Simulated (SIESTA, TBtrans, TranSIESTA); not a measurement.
# Transport through graphene, current along armchair, 3 cells wide; a Co atom over a ring, part 3 of 5

How does graphene, current along armchair, 3 cells wide; a Co atom over a ring carry current as the voltage rises? The current runs along the third cell vector; the first and last atoms are layers of the leads.

SIESTA 5.4.2, TranSIESTA 5.4.2 and TBtrans 5.4.2; PBE, numerical atomic orbitals (SZ), PseudoDojo norm-conserving files converted to PSML; Green functions with half-infinite leads (the session's first sound run).

So far. Step 5 (Self-consistent junction under bias, case first run …): The open region is not held to a fixed charge; it ends 0.026 electron under neutrality, which is small. Step 6 (Transmission and current under bias, case first run …): The current is 0.431 μA for both spins, so I/V is 0.0278 G0. TBtrans prints each spin apart.

### 7. Self-consistent junction under bias, case first run, bias 0.4 V

This step: PBE, numerical atomic orbitals (SZ), PseudoDojo norm-conserving files converted to PSML; open system by non-equilibrium Green functions (TranSIESTA 5.4.2).

The bias moves on to 0.4 V from the last converged density.

File DEV.fdf:

```
SystemLabel DEV
NumberOfAtoms 97
NumberOfSpecies 2
%block ChemicalSpeciesLabel
  1 6 C
  2 27 Co
%endblock ChemicalSpeciesLabel
LatticeConstant 1.0 Ang
%block LatticeVectors
  7.380000 0.000000 0.000000
  0.000000 12.000000 0.000000
  0.000000 0.000000 34.086760
%endblock LatticeVectors
AtomicCoordinatesFormat Ang
%block AtomicCoordinatesAndAtomicSpecies
  0.000000 6.000000 0.355141 1
  2.460000 6.000000 0.355141 1
  4.920000 6.000000 0.355141 1
  0.000000 6.000000 1.775281 1
  2.460000 6.000000 1.775281 1
  4.920000 6.000000 1.775281 1
  1.230000 6.000000 2.485564 1
  3.690000 6.000000 2.485564 1
  6.150000 6.000000 2.485564 1
  1.230000 6.000000 3.905704 1
  3.690000 6.000000 3.905704 1
  6.150000 6.000000 3.905704 1
  0.000000 6.000000 4.615986 1
  2.460000 6.000000 4.615986 1
  4.920000 6.000000 4.615986 1
  0.000000 6.000000 6.036126 1
  2.460000 6.000000 6.036126 1
  4.920000 6.000000 6.036126 1
  1.230000 6.000000 6.746409 1
  3.690000 6.000000 6.746409 1
  6.150000 6.000000 6.746409 1
  1.230000 6.000000 8.166549 1
  3.690000 6.000000 8.166549 1
  6.150000 6.000000 8.166549 1
  0.000000 6.000000 8.876831 1
  2.460000 6.000000 8.876831 1
  4.920000 6.000000 8.876831 1
  0.000000 6.000000 10.296971 1
  2.460000 6.000000 10.296971 1
  4.920000 6.000000 10.296971 1
[... 61 atom lines left out ...]
  1.230000 6.000000 32.311479 1
  3.690000 6.000000 32.311479 1
  6.150000 6.000000 32.311479 1
  1.230000 6.000000 33.731618 1
  3.690000 6.000000 33.731618 1
  6.150000 6.000000 33.731618 1
%endblock AtomicCoordinatesAndAtomicSpecies
%block DM.InitSpin
  45 0.50
  46 2.00
  56 0.50
  58 0.50
  60 0.50
%endblock DM.InitSpin
XC.Functional GGA
XC.Authors PBE
PAO.BasisSize SZ
PAO.EnergyShift 0.01 Ry
PAO.SplitNorm 0.15
Mesh.Cutoff 300 Ry
ElectronicTemperature 300 K
Spin polarized
MaxSCFIterations 120
SCF.MustConverge true
SCF.DM.Tolerance 0.002
SCF.H.Tolerance 0.03 eV
TS.SCF.DM.Tolerance 0.0001
TS.SCF.H.Tolerance 3.675e-04 Ry
SCF.Mixer.Method Pulay
SCF.Mixer.Weight 0.05
SCF.Mixer.History 4
WriteMullikenPop 1
%block kgrid.MonkhorstPack
  10 0 0 0.0
  0 1 0 0.0
  0 0 2 0.0
%endblock kgrid.MonkhorstPack
%block TS.Elecs
  Left
  Right
%endblock TS.Elecs
%block TS.Elec.Left
  HS ELEC.TSHS
  DM-init bulk
  chemical-potential Left
  semi-inf-direction -A3
  electrode-position 1
  bulk true
  Eta 0.0001 eV
  Out-of-core true
  tbt.Out-of-core false
%endblock TS.Elec.Left
%block TS.Elec.Right
  HS ELEC.TSHS
  DM-init bulk
  chemical-potential Right
  semi-inf-direction +A3
  electrode-position end -1
  bulk true
  Eta 0.0001 eV
  Out-of-core true
  tbt.Out-of-core false
%endblock TS.Elec.Right
%block TS.ChemPots
  Left
  Right
%endblock TS.ChemPots
%block TS.ChemPot.Left
  mu V/2
  contour.eq
    begin
      C-Left
      T-Left
    end
%endblock TS.ChemPot.Left
%block TS.Contour.C-Left
  part circle
  from -120.0 eV + V/2 to -10 kT + V/2
  points 40
  method g-legendre
%endblock TS.Contour.C-Left
%block TS.Contour.T-Left
  part tail
  from prev to inf
  points 10
  method g-fermi
%endblock TS.Contour.T-Left
%block TS.ChemPot.Right
  mu -V/2
  contour.eq
    begin
      C-Right
      T-Right
    end
%endblock TS.ChemPot.Right
%block TS.Contour.C-Right
  part circle
  from -120.0 eV - V/2 to -10 kT - V/2
  points 40
  method g-legendre
%endblock TS.Contour.C-Right
%block TS.Contour.T-Right
  part tail
  from prev to inf
  points 10
  method g-fermi
%endblock TS.Contour.T-Right
TS.Elecs.Neglect.Principal true
TS.Contours.Eq.Pole 2.5 eV
%block TS.Contours.nEq
  neq
%endblock TS.Contours.nEq
%block TS.Contour.nEq.neq
  part line
  from -|V|/2 - 5 kT to |V|/2 + 5 kT
  delta 0.02 eV
  method mid-rule
%endblock TS.Contour.nEq.neq
SaveElectrostaticPotential true
DM.UseSaveDM true
SolutionMethod transiesta
TS.Voltage 0.4 eV
TS.SCF.dQ.Converge false
TS.Contours.nEq.Eta 0.005 eV
```

Launch:

```sh
OMP_NUM_THREADS=1 mpirun -n 4 siesta DEV.fdf > main.scf0.4.out
```

Output:

```text
[set-up: chosen lines alone; mixer, timer, moment and ruler lines and repeats of a warning are left out throughout]
                           *  WELCOME TO SIESTA  *
reinit: Reading from file DEV.fdf
reinit: System Label: DEV
Semicore shell(s) with  8 electrons included in the valence for Co
# WARNING: This information might be incomplete!
siesta: System type = slab
initatomlists: Number of atoms, orbitals, and projectors:     97   394   786
redata: Spin configuration                          = collinear
redata: Mesh Cutoff                                 =   300.0000 Ry
[...]
siesta:     Bulk bias =       0.000000
siesta:   Exch.-corr. =   -6202.016846
siesta:  Ion-electron =  -98749.502527
siesta:       Ion-ion =   30125.656850
siesta:       Ekinion =       0.000000
siesta: D3 dispersion =       0.000000
siesta:         Total =  -19727.060251
ts:         E-dN  =      -0.500373
ts:     Band Stru =   -3964.209477
ts:       Kinetic =    7040.690507
ts:      Ion-elec =  -98536.113898
ts:         Total =  -24410.782767
siesta:         Fermi =      -6.439061
[...]
WARNING: BASIS_ENTHALPY and BASIS_HARRIS_ENTHALPY files are deprecated. They will be removed in future releases.
[...]
dhscf: Vacuum level (max, mean) =    0.500984   -0.166960 eV
[...]
Job completed
Job completed
```

The job ended after 2.4 min (4 MPI ranks of Intel Xeon Platinum 8488C (Sapphire Rapids), shared host; peak memory 1.4 GiB).

Electrostatic, mean over the points within 1.5 Å of the atoms' projections. Table of potential energy less that at 0 V, bias 0.4 V by z:

```
z (Å)  potential energy less that at 0 V, bias 0.4 V (eV)
    0                                               0.200
    2                                               0.195
    4                                               0.191
    6                                               0.191
    8                                               0.196
   10                                               0.199
   12                                               0.196
   14                                               0.175
   16                                              0.0903
   18                                             0.00175
   20                                             -0.0523
   22                                             -0.0911
   24                                              -0.131
   26                                              -0.180
   28                                              -0.181
   30                                              -0.187
   32                                              -0.194
```

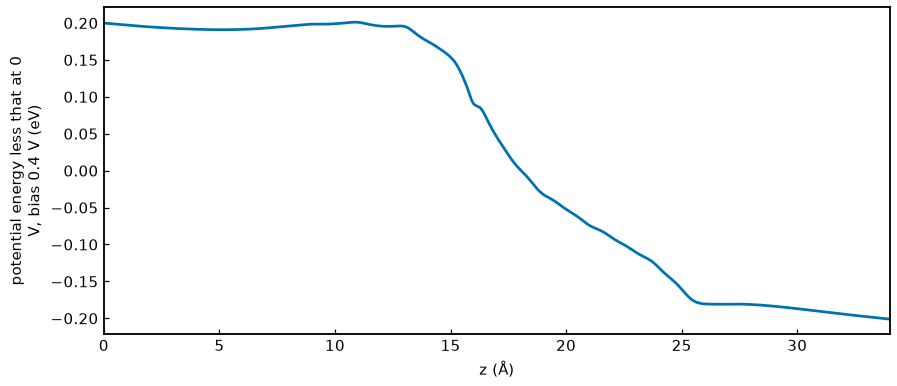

Potential energy less that at 0 V, bias 0.4 V against z.

The open region is not held to a fixed charge; it ends 0.020 electron under neutrality, which is small.

### 8. Transmission and current under bias, case first run, bias 0.4 V

This step: PBE, numerical atomic orbitals (SZ), PseudoDojo norm-conserving files converted to PSML; open system by non-equilibrium Green functions (TBtrans 5.4.2).

File TBT.fdf:

```
TS.Voltage 0.4 eV
%block TBT.k
  42 0 0 0.0
  0 1 0 0.0
  0 0 1 0.0
%endblock TBT.k
%block TBT.Contour.line
  from -1.515 eV to 1.515 eV
  delta 0.03 eV
  method mid-rule
%endblock TBT.Contour.line
TBT.T.Bulk true
TBT.DOS.Gf true
TBT.T.Eig 0
TBT.Elecs.Eta 0.0001 eV
%include DEV.fdf
```

Launch:

```sh
OMP_NUM_THREADS=1 mpirun -n 4 tbtrans TBT.fdf > main.tbt0.4.out
```

Output:

```text
[set-up: chosen lines alone; mixer, timer, moment and ruler lines and repeats of a warning are left out throughout]
                           *  WELCOME TO TBtrans  *
reinit: Reading from file TBT.fdf
reinit: System Label: DEV
tbt: Number of transport k-points = 22
tbt: Electronic temperature (reference)             =  300.0000 K
tbt: Voltage                                        =    0.4000 Volts
tbt:           >> Electrodes <<
tbt: >> Left
tbt:   Chemical shift                               =    0.200000 eV
tbt:   Electronic temperature                       =  300.000000 K
[...]
Left principal cell is perfect!
 Right principal cell is perfect!
Region (49): [A]-device
  [ 25 -- 73 ]
  [ 1 -- 24 ]
  [ 25 -- 39 ]
  [ 74 -- 97 ]
  [ 59 -- 73 ]
Region (4): [TRI] device region
tbt: [memory] sum of electrode and sparse: 2.402 MB
tbt: Estimated file size of DEV.TBT_UP.nc: 3.374 MB
[...]
Currents (ensure entire Fermi function window):
Left -> Right, V [V] / I [A]: 0.400000     V / 0.128722E-05 A
Left -> Right, V [V] / P [W]: 0.400000     V / -.259244E-06 W
[...]
tbt: Estimated file size of DEV.TBT_DN.nc: 3.374 MB
[...]
Currents (ensure entire Fermi function window):
Left -> Right, V [V] / I [A]: 0.400000     V / 0.202547E-06 A
Left -> Right, V [V] / P [W]: 0.400000     V / -.408359E-07 W
```

Run time: 55 s. Hardware: 4 MPI ranks; peak memory 0.21 GiB.

Each spin; bias 0.4 V. The transmission by energy, zero at the mean Fermi level:

```
energy (eV)      up     down
    -1.5000   0.958    0.267
    -1.2600   0.687    0.148
    -0.9900   0.459   0.0656
    -0.7500   0.315   0.0302
    -0.5100   0.183   0.0224
    -0.2400  0.0473  0.00804
     0.0000   0.138   0.0213
     0.2400  0.0474  0.00616
     0.5100   0.226   0.0307
     0.7500   0.440    0.276
     0.9900   0.631    0.598
     1.2600   0.888    0.883
     1.5000    1.12     1.12
```

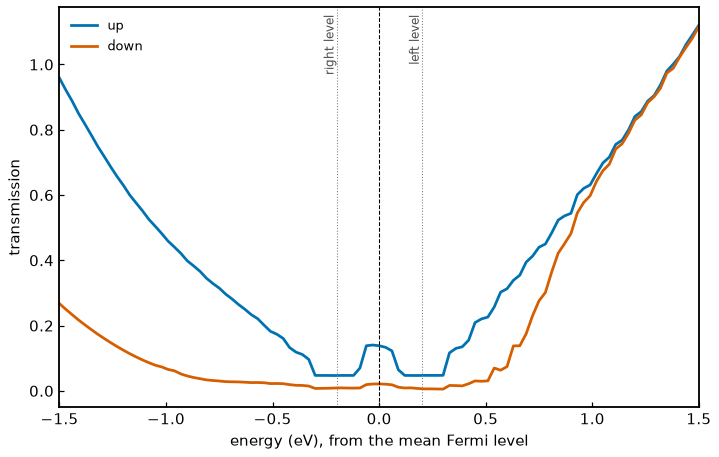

Transmission, plotted against energy.

The current is 1.49 μA for both spins, so I/V is 0.0481 G0. TBtrans prints each spin apart.

### 9. The open system under bias, case first run, bias 0.6 V

This step: PBE, numerical atomic orbitals (SZ), PseudoDojo norm-conserving files converted to PSML; open system by non-equilibrium Green functions (TranSIESTA 5.4.2).

The bias moves on to 0.6 V from the last converged density.

DEV.fdf, as its differences from that of step 7:

```diff
@@ -167,3 +167,3 @@
 SolutionMethod transiesta
-TS.Voltage 0.4 eV
+TS.Voltage 0.6 eV
 TS.SCF.dQ.Converge false
```

Launch:

```sh
OMP_NUM_THREADS=1 mpirun -n 4 siesta DEV.fdf > main.scf0.6.out
```

Output:

```text
[set-up: chosen lines alone; mixer, timer, moment and ruler lines and repeats of a warning are left out throughout]
                           *  WELCOME TO SIESTA  *
reinit: Reading from file DEV.fdf
reinit: System Label: DEV
Semicore shell(s) with  8 electrons included in the valence for Co
# WARNING: This information might be incomplete!
siesta: System type = slab
initatomlists: Number of atoms, orbitals, and projectors:     97   394   786
redata: Spin configuration                          = collinear
redata: Mesh Cutoff                                 =   300.0000 Ry
[...]
siesta:     Bulk bias =       0.000000
siesta:   Exch.-corr. =   -6202.025411
siesta:  Ion-electron =  -98747.779976
siesta:       Ion-ion =   30125.656850
siesta:       Ekinion =       0.000000
siesta: D3 dispersion =       0.000000
siesta:         Total =  -19726.917046
ts:         E-dN  =     -24.897550
ts:     Band Stru =   -3965.650588
ts:       Kinetic =    7040.743035
ts:      Ion-elec =  -98534.391347
ts:         Total =  -24410.639563
siesta:         Fermi =      -6.439061
[...]
WARNING: BASIS_ENTHALPY and BASIS_HARRIS_ENTHALPY files are deprecated. They will be removed in future releases.
[...]
dhscf: Vacuum level (max, mean) =    0.600987   -0.168396 eV
[...]
Job completed
Job completed
```

The job ended after 1.8 min (4 MPI ranks; peak memory 1.4 GiB).

Electrostatic, mean over the points within 1.5 Å of the atoms' projections. Table of potential energy less that at 0 V, bias 0.6 V by z:

```
z (Å)  potential energy less that at 0 V, bias 0.6 V (eV)
  0.0                                               0.300
  2.5                                               0.290
  5.0                                               0.285
  7.5                                               0.289
 10.0                                               0.285
 12.5                                               0.282
 15.0                                               0.192
 17.5                                             -0.0130
 20.0                                              -0.117
 22.5                                              -0.178
 25.0                                              -0.252
 27.5                                              -0.275
 30.0                                              -0.282
 32.5                                              -0.295
```

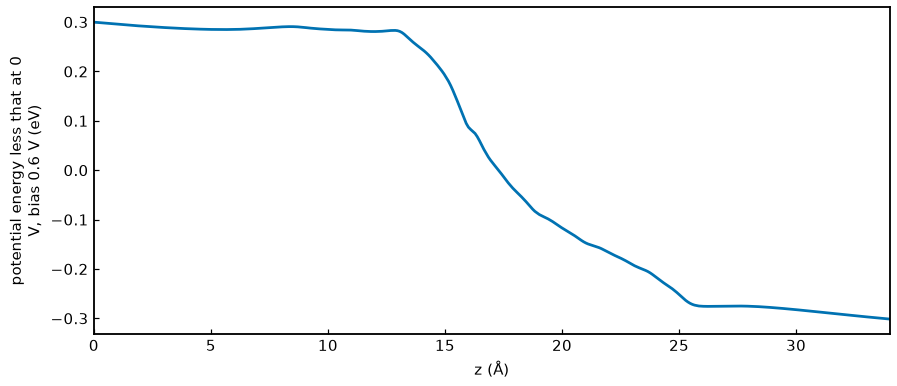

Potential energy less that at 0 V, bias 0.6 V, plotted against z.

The open region is not held to a fixed charge; it ends 0.02 electron under neutrality, which is small.

### 10. Transmission and current under bias, case first run, bias 0.6 V

This step: PBE, numerical atomic orbitals (SZ), PseudoDojo norm-conserving files converted to PSML; open system by non-equilibrium Green functions (TBtrans 5.4.2).

TBT.fdf, as its differences from that of step 8:

```diff
@@ -1,2 +1,2 @@
-TS.Voltage 0.4 eV
+TS.Voltage 0.6 eV
 %block TBT.k
```

Launch:

```sh
OMP_NUM_THREADS=1 mpirun -n 4 tbtrans TBT.fdf > main.tbt0.6.out
```

Output:

```text
[set-up: chosen lines alone; mixer, timer, moment and ruler lines and repeats of a warning are left out throughout]
                           *  WELCOME TO TBtrans  *
reinit: Reading from file TBT.fdf
reinit: System Label: DEV
tbt: Number of transport k-points = 22
tbt: Electronic temperature (reference)             =  300.0000 K
tbt: Voltage                                        =    0.6000 Volts
tbt:           >> Electrodes <<
tbt: >> Left
tbt:   Chemical shift                               =    0.300000 eV
tbt:   Electronic temperature                       =  300.000000 K
[...]
Left principal cell is perfect!
 Right principal cell is perfect!
Region (49): [A]-device
  [ 25 -- 73 ]
  [ 1 -- 24 ]
  [ 25 -- 39 ]
  [ 74 -- 97 ]
  [ 59 -- 73 ]
Region (4): [TRI] device region
tbt: [memory] sum of electrode and sparse: 2.402 MB
tbt: Estimated file size of DEV.TBT_UP.nc: 3.374 MB
[...]
Currents (ensure entire Fermi function window):
Left -> Right, V [V] / I [A]: 0.600000     V / 0.276449E-05 A
Left -> Right, V [V] / P [W]: 0.600000     V / -.841219E-06 W
[...]
tbt: Estimated file size of DEV.TBT_DN.nc: 3.374 MB
[...]
Currents (ensure entire Fermi function window):
Left -> Right, V [V] / I [A]: 0.600000     V / 0.392888E-06 A
Left -> Right, V [V] / P [W]: 0.600000     V / -.121724E-06 W
```

It took 55 s on 4 MPI ranks; peak memory 0.22 GiB.

Each spin; bias 0.6 V; set to 0 where a lead has no channel. Table of transmission by energy, zero at the mean Fermi level:

```
energy (eV)      up     down
     -1.410   0.796    0.196
     -1.200   0.592    0.109
     -0.990   0.425   0.0590
     -0.810   0.310   0.0293
     -0.600   0.188   0.0209
     -0.390  0.0473  0.00687
     -0.210  0.0475  0.00859
     -0.030   0.228   0.0306
      0.000   0.221   0.0306
      0.210  0.0474  0.00605
      0.390  0.0476  0.00439
      0.600   0.225   0.0790
      0.810   0.402    0.338
      0.990   0.544    0.532
      1.200   0.749    0.751
      1.410   0.926    0.922
```

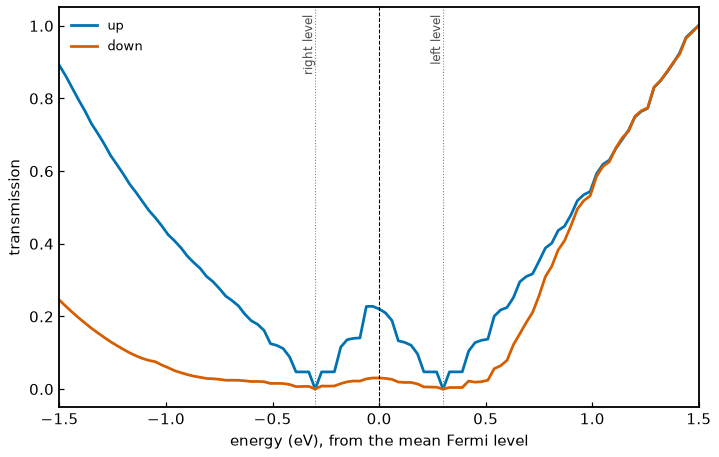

Transmission, plotted against energy.

The current is 3.16 μA for both spins, so I/V is 0.0679 G0. TBtrans prints each spin apart.

### 11. Transmission and current under bias, case first run, bias 0.8 V

The self-consistent run for this step, of the same form as before, is left out; it ended after 37 cycles with 0.017 electron out of balance.

TBT.fdf, as its differences from that of step 10:

```diff
@@ -1,2 +1,2 @@
-TS.Voltage 0.6 eV
+TS.Voltage 0.8 eV
 %block TBT.k
```

Launch:

```sh
OMP_NUM_THREADS=1 mpirun -n 4 tbtrans TBT.fdf > main.tbt0.8.out
```

Output:

```text
[set-up: chosen lines alone; mixer, timer, moment and ruler lines and repeats of a warning are left out throughout]
                           *  WELCOME TO TBtrans  *
reinit: Reading from file TBT.fdf
reinit: System Label: DEV
tbt: Number of transport k-points = 22
tbt: Electronic temperature (reference)             =  300.0000 K
tbt: Voltage                                        =    0.8000 Volts
tbt:           >> Electrodes <<
tbt: >> Left
tbt:   Chemical shift                               =    0.400000 eV
tbt:   Electronic temperature                       =  300.000000 K
[...]
Left principal cell is perfect!
 Right principal cell is perfect!
Region (49): [A]-device
  [ 25 -- 73 ]
  [ 1 -- 24 ]
  [ 25 -- 39 ]
  [ 74 -- 97 ]
  [ 59 -- 73 ]
Region (4): [TRI] device region
tbt: [memory] sum of electrode and sparse: 2.402 MB
tbt: Estimated file size of DEV.TBT_UP.nc: 3.374 MB
[...]
Currents (ensure entire Fermi function window):
Left -> Right, V [V] / I [A]: 0.800000     V / 0.457030E-05 A
Left -> Right, V [V] / P [W]: 0.800000     V / -.184391E-05 W
[...]
tbt: Estimated file size of DEV.TBT_DN.nc: 3.374 MB
[...]
Currents (ensure entire Fermi function window):
Left -> Right, V [V] / I [A]: 0.800000     V / 0.728283E-06 A
Left -> Right, V [V] / P [W]: 0.800000     V / -.293600E-06 W
```

Wall time 55 s (4 MPI ranks); peak memory 0.23 GiB.

Each spin; bias 0.8 V. The transmission by energy, zero at the mean Fermi level:

```
energy (eV)      up     down
    -1.5000   0.910    0.288
    -1.2600   0.693    0.154
    -0.9900   0.434   0.0614
    -0.7500   0.255   0.0338
    -0.5100  0.0609  0.00875
    -0.2400   0.130   0.0219
     0.0000   0.274   0.0424
     0.2400   0.123   0.0205
     0.5100  0.0629   0.0258
     0.7500   0.282    0.122
     0.9900   0.466    0.433
     1.2600   0.701    0.696
     1.5000   0.903    0.897
```

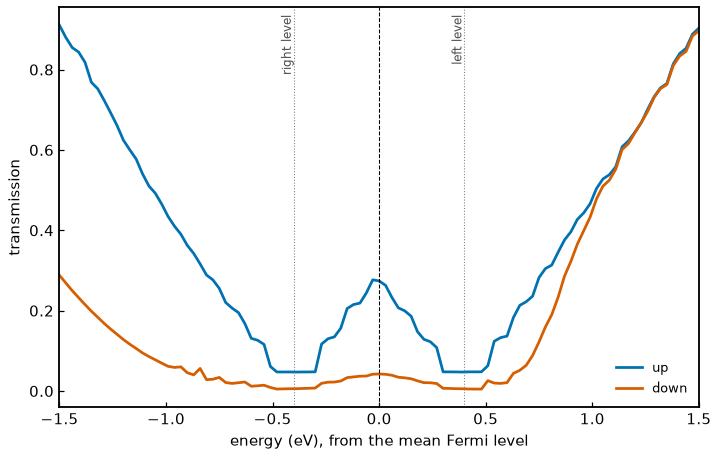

Transmission against energy.

The current is 5.30 μA for both spins, so I/V is 0.0855 G0. TBtrans prints each spin apart. By hand: Landauer's sum over the window from -0.4 to 0.4 eV: T (mean of the spins) at five even points is 0.0265, 0.0825, 0.158, 0.0787, 0.0264, Simpson's rule gives a mean of 0.0845, and I ≈ 77.48 µS × 0.0845 × 0.8 V = 5.24 μA, with sharp Fermi edges.

### 12. Transmission and current under bias, case first run, bias 1 V

The self-consistent run for this step, of the same form as before, is left out; it ended after 23 cycles with 0.014 electron out of balance.

TBT.fdf, as its differences from that of step 11:

```diff
@@ -1,2 +1,2 @@
-TS.Voltage 0.8 eV
+TS.Voltage 1.0 eV
 %block TBT.k
```

Launch:

```sh
OMP_NUM_THREADS=1 mpirun -n 4 tbtrans TBT.fdf > main.tbt1.out
```

Output:

```text
[set-up: chosen lines alone; mixer, timer, moment and ruler lines and repeats of a warning are left out throughout]
                           *  WELCOME TO TBtrans  *
reinit: Reading from file TBT.fdf
reinit: System Label: DEV
tbt: Number of transport k-points = 22
tbt: Electronic temperature (reference)             =  300.0000 K
tbt: Voltage                                        =    1.0000 Volts
tbt:           >> Electrodes <<
tbt: >> Left
tbt:   Chemical shift                               =    0.500000 eV
tbt:   Electronic temperature                       =  300.000000 K
[...]
Left principal cell is perfect!
 Right principal cell is perfect!
Region (49): [A]-device
  [ 25 -- 73 ]
  [ 1 -- 24 ]
  [ 25 -- 39 ]
  [ 74 -- 97 ]
  [ 59 -- 73 ]
Region (4): [TRI] device region
tbt: [memory] sum of electrode and sparse: 2.402 MB
tbt: Estimated file size of DEV.TBT_UP.nc: 3.374 MB
[...]
Currents (ensure entire Fermi function window):
Left -> Right, V [V] / I [A]:  1.00000     V / 0.674069E-05 A
Left -> Right, V [V] / P [W]:  1.00000     V / -.338918E-05 W
[...]
tbt: Estimated file size of DEV.TBT_DN.nc: 3.374 MB
[...]
Currents (ensure entire Fermi function window):
Left -> Right, V [V] / I [A]:  1.00000     V / 0.111231E-05 A
Left -> Right, V [V] / P [W]:  1.00000     V / -.571350E-06 W
```

Run time: 56 s. Hardware: 4 MPI ranks; peak memory 0.24 GiB.

Each spin; bias 1 V. Table of transmission by energy, zero at the mean Fermi level:

```
energy (eV)      up     down
    -1.5000   0.831    0.296
    -1.2600   0.632    0.153
    -0.9900   0.386   0.0537
    -0.7500   0.201   0.0213
    -0.5100  0.0473  0.00434
    -0.2400   0.198   0.0360
     0.0000   0.312   0.0514
     0.2400   0.188   0.0290
     0.5100  0.0476  0.00420
     0.7500   0.208   0.0825
     0.9900   0.392    0.358
     1.2600   0.617    0.617
     1.5000   0.830    0.824
```

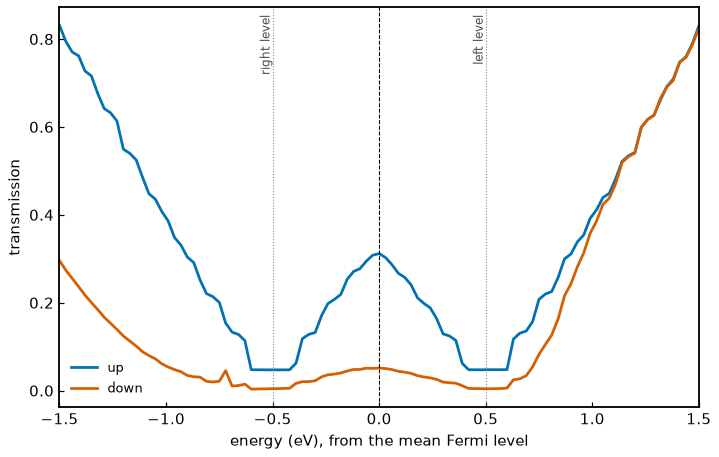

Transmission, plotted against energy.

The current is 7.85 μA for both spins, so I/V is 0.101 G0. TBtrans prints each spin apart.

(Part 3 of 5 ends here.)

[Logs are printed without paths, hosts, clocks, repeated set-up lines and the standing remarks that a program may print on its own settings, such as how far it seeks lower states.]

[Hosts, paths, dates, database ids (printed as entryN), source tags and the programs' standing remarks are cut or masked in the printed files.]

[The hand estimate by Mott's formula is printed only where it lies within 25 % of the full integral.]
